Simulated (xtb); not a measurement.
**BSiPH5F (SMILES FBP[SiH3]) at GFN1-xTB**

What is the vertical ionisation energy of BSiPH5F at GFN1-xTB? 

Program for the calculation: xtb 6.7.1.

19 further runs of the same task are left out: 19 set aside as unsound or not needed.

### Step 1. The structure to begin with

BSiPH5F: 9 atoms, total charge 0, spin state singlet. As SMILES, `FBP[SiH3]`. The shape is that of a GFN2-xTB optimisation. This is one conformer, not always the lowest.

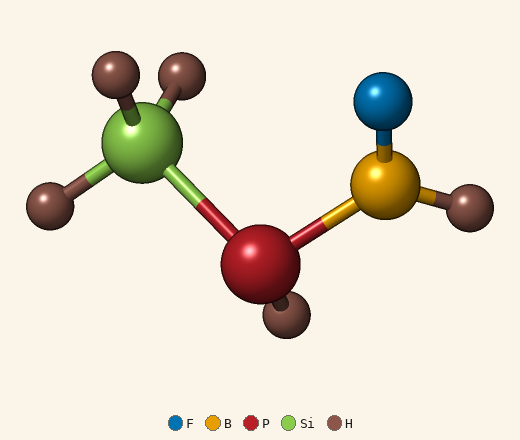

Viewed from a chosen angle; fluorine blue, boron amber, phosphorus red, silicon green, hydrogen brown.

### Step 2. Energy and gradient at GFN1-xTB

Input file .CHRG:

```
0
```

Input file .UHF:

```
0
```

Input file in.coord:

```
$coord angs
    -0.5657500     1.5845100    -1.6490300  F
     0.5954800     1.2289400    -1.1233700  B
     0.6517300     0.7224000     0.6624900  P
    -0.7907600    -0.9779000     0.7734400  Si
     1.5412600     1.3615200    -1.8057300  H
     1.8484600     0.0407500     0.6658600  H
    -0.5745800    -1.5590200     2.0972100  H
    -0.5810000    -2.0031900    -0.2564300  H
    -2.1248400    -0.3980100     0.6355400  H
$end
```

The run is started by

```
$ xtb in.coord --grad --gfn1 | tee out.txt
```

What it wrote, shortened:

```text
* xtb version 6.7.1
[...]
[WARNING] Please study the warnings concerning your input carefully
-1- prog_main_parseArguments: The use of '--gfn1' is discouraged, please use '--gfn 1' next time
########################################################################
[...]
          :  # basis functions                  38          :
[...]
          :  # electrons                        24          :
[...]
          :  Hamiltonian                  GFN1-xTB          :
[...]
          :  net charge                          0          :
          :  unpaired electrons                  0          :
[...]
   *** convergence criteria satisfied after 11 iterations ***
[...]
         ::                     SUMMARY                     ::
         :::::::::::::::::::::::::::::::::::::::::::::::::::::
         :: total energy             -13.756168360300 Eh    ::
         :: gradient norm              0.034777747286 Eh/a0 ::
         :: HOMO-LUMO gap              3.960634702299 eV    ::
         ::.................................................::
         :: SCC energy               -13.846659169741 Eh    ::
         :: -> electrostatic           0.021053656737 Eh    ::
         :: repulsion energy           0.093476567593 Eh    ::
         :: dispersion energy         -0.002985758152 Eh    ::
         :: halogen bond corr.         0.000000000000 Eh    ::
         :: add. restraining           0.000000000000 Eh    ::
         :: total charge              -0.000000000000 e     ::
         :::::::::::::::::::::::::::::::::::::::::::::::::::::
[...]
        12        2.0000           -0.4098238             -11.1519 (HOMO)
        13                         -0.2642731              -7.1912 (LUMO)
[...]
     #   Z sym  total        # sym  WBO       # sym  WBO       # sym  WBO
 ---------------------------------------------------------------------------
     1   9 F    1.153 --     2 B    1.056
     2   5 B    3.234 --     3 P    1.071     1 F    1.056     5 H    0.943
                             4 Si   0.136
     3  15 P    3.287 --     4 Si   1.168     2 B    1.071     6 H    0.913
     4  14 Si   4.177 --     3 P    1.168     9 H    0.929     7 H    0.928
                             8 H    0.927     2 B    0.136
     5   1 H    1.000 --     2 B    0.943
     6   1 H    1.003 --     3 P    0.913
     7   1 H    0.990 --     4 Si   0.928
     8   1 H    0.990 --     4 Si   0.927
     9   1 H    0.991 --     4 Si   0.929
 ---------------------------------------------------------------------------
[...]
          | TOTAL ENERGY              -13.756168360300 Eh   |
          | GRADIENT NORM               0.034777747286 Eh/α |
          | HOMO-LUMO GAP               3.960634702299 eV   |
           -------------------------------------------------
[...]
```

Standard error:

```text
normal termination of xtb
```

Wall time 0.042 s (1 thread of Intel Xeon Platinum 8488C (Sapphire Rapids), shared host).

### Step 3. The doublet cation at the same level

Input file start.xyz:

```xyz
9
start
F     -0.56575000     1.58451000    -1.64903000
B      0.59548000     1.22894000    -1.12337000
P      0.65173000     0.72240000     0.66249000
Si    -0.79076000    -0.97790000     0.77344000
H      1.54126000     1.36152000    -1.80573000
H      1.84846000     0.04075000     0.66586000
H     -0.57458000    -1.55902000     2.09721000
H     -0.58100000    -2.00319000    -0.25643000
H     -2.12484000    -0.39801000     0.63554000
```

The run is started by

```
$ xtb start.xyz -c 1 -u 1 --gfn 1 --grad --json -P 1 > out.txt
```

What it wrote, shortened:

```text
* xtb version 6.7.1
[...]
          :  # basis functions                  38          :
[...]
          :  # electrons                        23          :
[...]
          :  Hamiltonian                  GFN1-xTB          :
[...]
          :  net charge                          1          :
          :  unpaired electrons                  1          :
[...]
   *** convergence criteria satisfied after 14 iterations ***
[...]
         ::                     SUMMARY                     ::
         :::::::::::::::::::::::::::::::::::::::::::::::::::::
         :: total energy             -13.228941714148 Eh    ::
         :: gradient norm              0.049130930256 Eh/a0 ::
         :: HOMO-LUMO gap              4.204797392679 eV    ::
         ::.................................................::
         :: SCC energy               -13.319432523589 Eh    ::
         :: -> electrostatic           0.123524102930 Eh    ::
         :: repulsion energy           0.093476567593 Eh    ::
         :: dispersion energy         -0.002985758152 Eh    ::
         :: halogen bond corr.         0.000000000000 Eh    ::
         :: add. restraining           0.000000000000 Eh    ::
         :: total charge               1.000000000000 e     ::
         :::::::::::::::::::::::::::::::::::::::::::::::::::::
[...]
        12        1.0551           -0.6434479             -17.5091 (HOMO)
        13                         -0.4889245             -13.3043 (LUMO)
[...]
          | TOTAL ENERGY              -13.228941714148 Eh   |
          | GRADIENT NORM               0.049130930256 Eh/α |
          | HOMO-LUMO GAP               4.204797392679 eV   |
           -------------------------------------------------
[...]
```

Standard error:

```text
normal termination of xtb
```

Run time: 0.042 s. Hardware: 1 thread of Intel Xeon Platinum 8488C (Sapphire Rapids), shared host.

### Step 4. Results

At GFN1-xTB:

| quantity | value |
| --- | --- |
| singlet BSiPH5F: total energy | -13.75617 Eh |
| singlet BSiPH5F: dipole moment | 1.63 D |
| singlet BSiPH5F: HOMO energy | -11.15 eV |
| singlet BSiPH5F: LUMO energy | -7.19 eV |
| singlet BSiPH5F: HOMO–LUMO gap | 3.96 eV |
| singlet BSiPH5F: dispersion energy | -7.84 kJ/mol |
| singlet BSiPH5F: largest force on an atom | 1.045 eV/Å |
| doublet cation: total energy | -13.22894 Eh |
| doublet cation: HOMO energy (partly filled) | -17.51 eV |
| doublet cation: LUMO energy | -13.30 eV |
| doublet cation: dispersion energy | -7.84 kJ/mol |
| doublet cation: largest force on an atom | 1.970 eV/Å |
| vertical ionisation energy (to the doublet cation) | 14.347 eV |

Removing an electron at fixed nuclei costs 14.35 eV (1384 kJ/mol). The largest force (singlet BSiPH5F) is 1.04 eV/Å: the shape isn't a stationary point for this species at this level. No empirical shift is applied, and without it xTB methods put this difference several eV too high.
